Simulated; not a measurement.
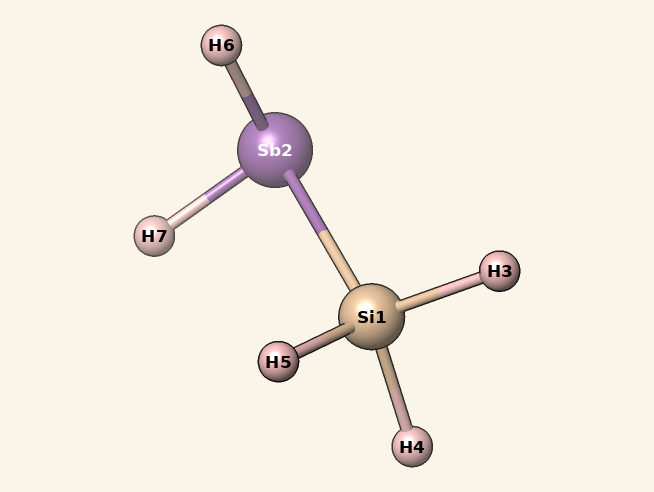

(Drawn from a calculation with the program.)

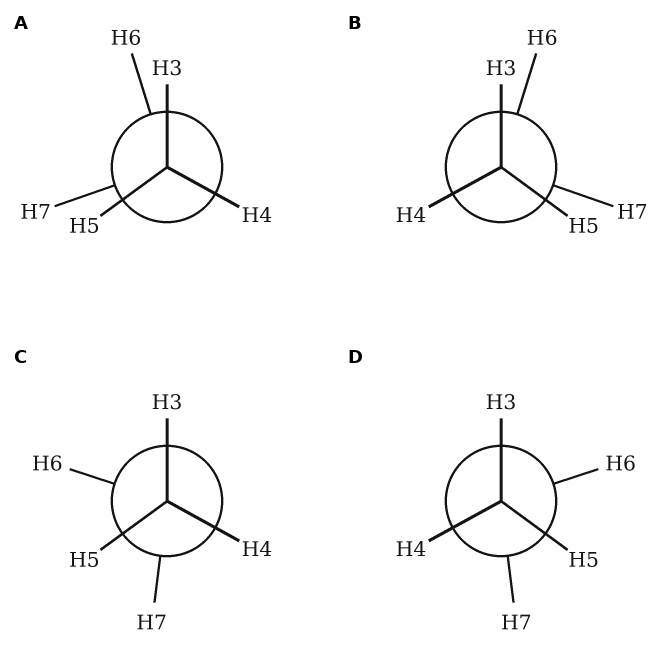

Distant atoms are faded towards the background colour. Bonds that would overlap in a projection are set slightly apart. Geometry: atoms displaced at random (about 0.09 Å) from a stationary point of PBE0-D4.

Which Newman projection shows the view along Si1–Sb2, with Si1 in front?

Answer. C. The torsion angle H3–Si1–Sb2–H6 is −72°, synclinal (gauche).

Timing: the PBE-D4/def2-TZVPP run behind this (7 atoms in its input) took 1.9 s of wall time on 2 threads (processor not recorded). The program was a development build.
